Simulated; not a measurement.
## Single-point calculation, with input and output: CH$_{3}$AlF

- system: CH$_{3}$AlF, multiplicity 2
- method: CCSD(T)/def2-SVP, UHF

The geometry was optimised with PBE0/def2-SVP.

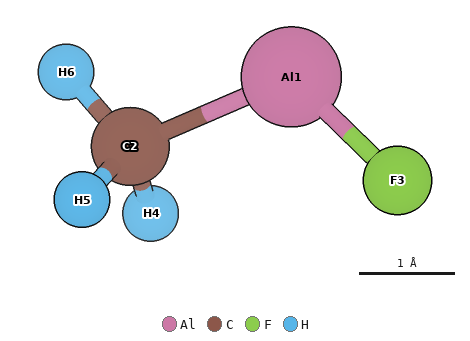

*The structure as given in the input (ball-and-stick view, seen at a tilt; atoms are numbered from 1 in the order of the input). Sticks mark near contacts.*

Bond lengths as drawn: Al–C 1.97 Å, Al–F 1.68 Å and C–H 1.10 Å.

Input file
```yaml
crystal:
  periodic: [false, false, false]
  atoms:
    - symbol: Al
      position_ang: [-0.118216, -0.217941, -0.605367]
    - symbol: C
      position_ang: [0.612913, -1.002363, 1.046861]
    - symbol: F
      position_ang: [-0.254589, -1.222933, -1.938977]
    - symbol: H
      position_ang: [-0.025957, -1.843800, 1.365158]
    - symbol: H
      position_ang: [1.622574, -1.399959, 0.847064]
    - symbol: H
      position_ang: [0.674175, -0.272904, 1.867760]
basis:
  gaussian: {orbitals: def2-SVP}
magnetization: {spin_polarized: true, initial_magnetization: 1}
correlation: {method: ccsd_t, frozen_orbitals: {Al: 5, C: 1, F: 1, H: 0}}
scf: {omitted_lower_state_checks: [cluster_reference, increment]}
```

Machine: 1 thread of Arm Neoverse V1, 24 GiB of memory available, shared host.

Run as:
```bash
dft run in.yaml --threads 1 --pin off --max-ram 3480MiB --events-out events.jsonl --progress --plain --runs-dir runs
```

Output
```
Functional definition: HF
  name "HF"
  exchange = exact_x
  correlation = 0
these checks for a lower state are left out or cut short: cluster_reference, increment
590 factors; integrals over basis functions are off by at most 1.3e-3 eV
mean field evaluation 1: about -10359.8477 eV, gradient 2.5e1 eV
mean field evaluation 2: about -10359.8748 eV, gradient 2.5e1 eV
mean field evaluation 4: about -10362.8293 eV, gradient 2.3e0 eV
mean field evaluation 8: about -10362.9314 eV, gradient 1.9e-1 eV
mean field evaluation 16: about -10362.9327 eV, gradient 2.5e-6 eV
mean field -10362.93266342 eV, -380.8307511326 hartree, gradient 2.5e-6 eV, S^2 0.755786; 0 other end points of the search recorded, 0 dependent functions left out
7 core orbitals not correlated: weight in the atoms' cores, before any rotation towards them, 1.000 or more for the frozen orbitals, at most 0.000 for the correlated occupied ones
reference -10362.93266342 eV, -380.8307511326 hartree; 9, 8 occupied and 45, 46 virtual orbitals, 590 factors
second order -10.30651379 eV of doubles, -0.00000000 eV of singles
cycle   1  -10.62585706 eV  change   -3.2e-1 eV  update   7.9e-2
cycle   2  -10.86581087 eV  change   -2.4e-1 eV  update   2.6e-2
cycle   3  -10.95103927 eV  change   -8.5e-2 eV  update   1.6e-2
cycle   4  -10.95229743 eV  change   -1.3e-3 eV  update   5.2e-3
cycle   5  -10.94952715 eV  change    2.8e-3 eV  update   2.4e-3
cycle   6  -10.94979325 eV  change   -2.7e-4 eV  update   1.0e-3
cycle   7  -10.95002792 eV  change   -2.3e-4 eV  update   3.9e-4
cycle   8  -10.95009103 eV  change   -6.3e-5 eV  update   1.5e-4
cycle   9  -10.95012186 eV  change   -3.1e-5 eV  update   5.1e-5
cycle  10  -10.95011523 eV  change    6.6e-6 eV  update   1.8e-5
perturbative correction -0.22758602 eV, -0.0083636320 hartree
Total energy: -10374.11036467 eV, -381.2415240770 hartree
Checks for a lower state left out: cluster_reference, increment
```

Summary

- outcome: converged
- total energy: −381.241524 hartree
- SCF energy: −380.830751 hartree
- MP2 energy: −381.209509 hartree
- CCSD energy: −381.233160 hartree
- correlation energy: −0.410773 hartree
- (T) correction: −0.008364 hartree
- basis functions: 61
- T1 diagnostic: 0.015
- ⟨S²⟩: 0.756
- SCF solution under orbital rotations: stable
- wall time: 3.9 s
- peak memory: 0.21 GiB
